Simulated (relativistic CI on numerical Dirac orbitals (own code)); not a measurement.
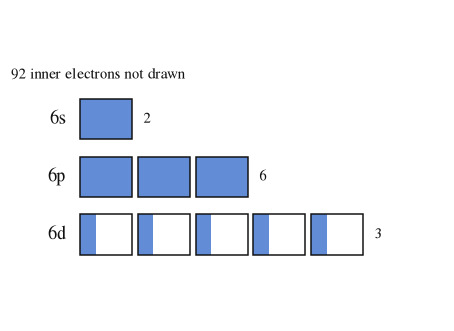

Fig. 1: The outer shells of the leading configuration of the lowest level: a box for each of the 2l + 1 orbitals, shaded by the share of the shell that is filled, with the electron count at the right.

**Relativistic CI calculation, with input and output: Mt⁶⁺**

System: Mt⁶⁺.
Method: Dirac-Coulomb-Breit CI, KLI orbitals optimised for each configuration, model QED (radiative potential, 1s self-energy scaled to tabulated hydrogen-like ionisation energies), valence Slater integrals scaled by 0.9 (relativistic CI on numerical Dirac orbitals, in-house).

### The input
```
atom Mt  Z=109  charge=6  electrons=103
nucleus A=277  rms_radius_fm=6.0196
hamiltonian dirac-coulomb  breit=on  qed=on  c_scale=1
orbitals kli  potential=per-configuration
slater_scale 0.9
correlation none
mixing on
configurations
  [Rn] 5f14 6d3
end
```

The run was one of a batch that the task file lists, launched with:
```bash
python <driver script> task.json out
```

The program writes its results to a structured record and prints no log; tables and figures of this report are taken from that record.

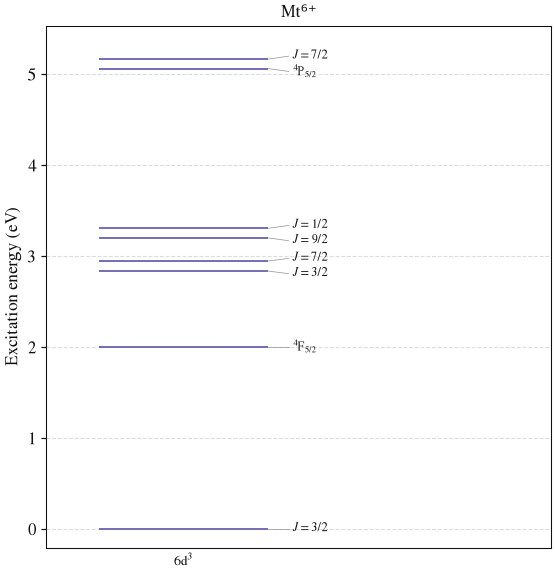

Fig. 2: Level diagram of Mt⁶⁺ (meitnerium, Z = 109). The lowest level is 6d³ [(6d₃/₂)³] J = 3/2. The first excited level, 6d³ ⁴F₅/₂, lies at 2.00 eV. All levels drawn have even parity, so no electric dipole line joins them. The levels are close to jj coupling (mean leading weight 61 % in LS and 88 % in jj).

| Configuration | Level | E (eV) | Lifetime (s; – stable or not computed) |
| --- | --- | --- | --- |
| 6d³ | [(6d₃/₂)³] J = 3/2 | 0 | – |
| 6d³ | ⁴F₅/₂ | 2.003 | 7.8×10⁻³ |
| 6d³ | [(6d₃/₂)² 6d₅/₂] J = 3/2 | 2.835 | 8.2×10⁻³ |
| 6d³ | [(6d₃/₂)² 6d₅/₂] J = 7/2 | 2.946 | 9.8×10⁻² |
| 6d³ | [(6d₃/₂)² 6d₅/₂] J = 9/2 | 3.199 | 1.1×10¹ |
| 6d³ | [(6d₃/₂)² 6d₅/₂] J = 1/2 | 3.306 | 2.2×10⁻² |
| 6d³ | ⁴P₅/₂ | 5.062 | 1.4×10⁻² |
| 6d³ | [6d₃/₂ (6d₅/₂)²] J = 7/2 | 5.167 | 3.1×10⁻³ |

### Summary

| quantity | value |
| --- | --- |
| outcome | converged |
| lowest level | 6d³ [(6d₃/₂)³] J = 3/2 |
| first excited level | 6d³ ⁴F₅/₂, 16,155 cm⁻¹ |
| levels computed | 19 |
| SCF iterations | 11 |
| hardware | 1 CPU thread, shared host |

### Notes

Caveats: configurations can be misplaced by up to about 7 % of their energy; first configuration taken from a lighter isoelectronic ion; one configuration only, which need not be the ion's lowest.

The run behind this took 0.16 s on one thread (processor not recorded).
